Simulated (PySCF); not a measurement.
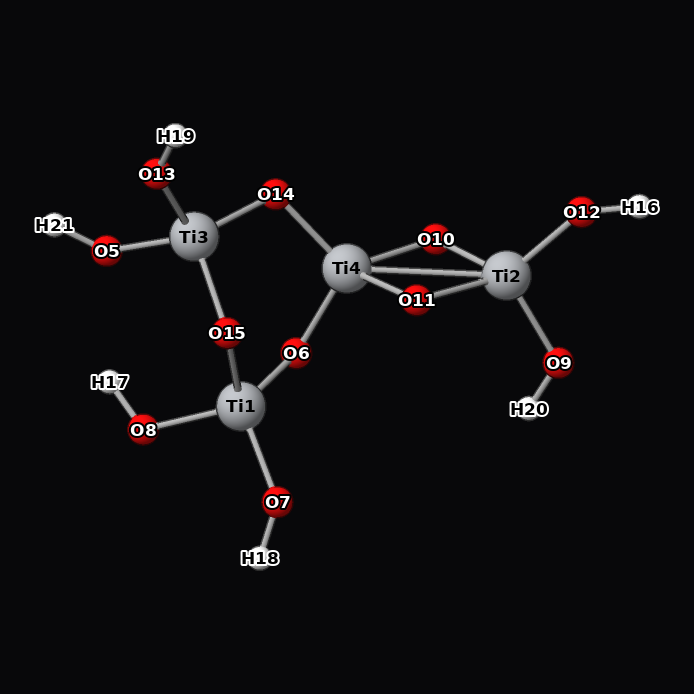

The questions are on IAO charges. Charge 0, singlet. The computed structure is the end point of a GFN2-xTB optimisation. No frequency run is at hand to confirm it as a minimum. Method: PBE0/def2-SVP, gas phase (PySCF 2.14.0).

**Which atom carries the highest charge (most positive or least negative)?**

Ti2 (1.39 e).

**And the lowest?**

O5 (−0.72 e).

List the IAO charges.

| atom | value (e) |
| --- | --- |
| Ti1 | 1.37 |
| Ti2 | 1.39 |
| Ti3 | 1.36 |
| Ti4 | 1.29 |
| O5 | −0.72 |
| O6 | −0.69 |
| O7 | −0.68 |
| O8 | −0.68 |
| O9 | −0.69 |
| O10 | −0.68 |
| O11 | −0.70 |
| O12 | −0.70 |
| O13 | −0.68 |
| O14 | −0.69 |
| O15 | −0.69 |
| H16 | 0.37 |
| H17 | 0.36 |
| H18 | 0.37 |
| H19 | 0.37 |
| H20 | 0.36 |
| H21 | 0.37 |

The geometry is semi-empirical. Around Ti such bond lengths and angles can be off by a tenth of an ångström or more and by several degrees, and values that hang on the shape move with them.

The TDDFT PBE0/def2-SVP run behind this (21 atoms in its input) took 5.2 min of wall time on one thread of Intel Xeon Platinum 8259CL, with a peak memory of 0.65 GiB. The host was shared, so the time is rough.
